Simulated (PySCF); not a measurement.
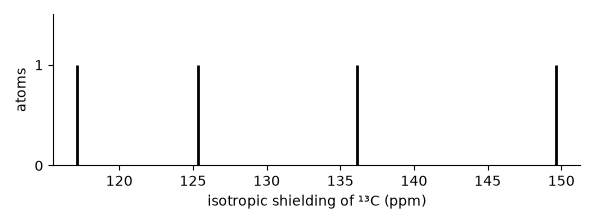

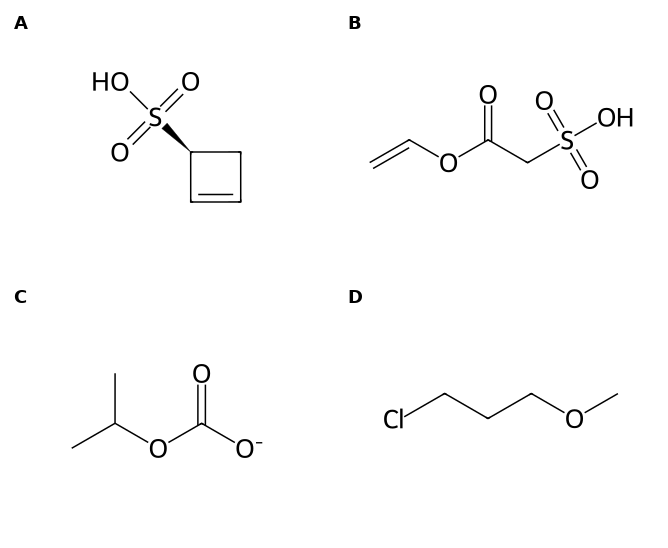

The sticks are computed shieldings of one of the molecules, for one fixed geometry (PBE0-D3(BJ)/def2-SVP) without averaging over rotations. Low shielding means a high chemical shift. Method: GIAO PBE0/pcSseg-1 NMR shielding, non-relativistic, IEF-PCM acetonitrile (PySCF 2.14.0).

> Match the spectrum to a structure.

D, `COCCCCl`. Its 4 C atoms give lines at 117.1, 125.4, 136.2, 149.7 ppm.

Time and hardware: 4 timed runs behind this (PBE0/pcSseg-1 NMR shielding; inputs of 14 to 16 atoms) took 41 to 93 s of wall time each, on one thread (processor not recorded).
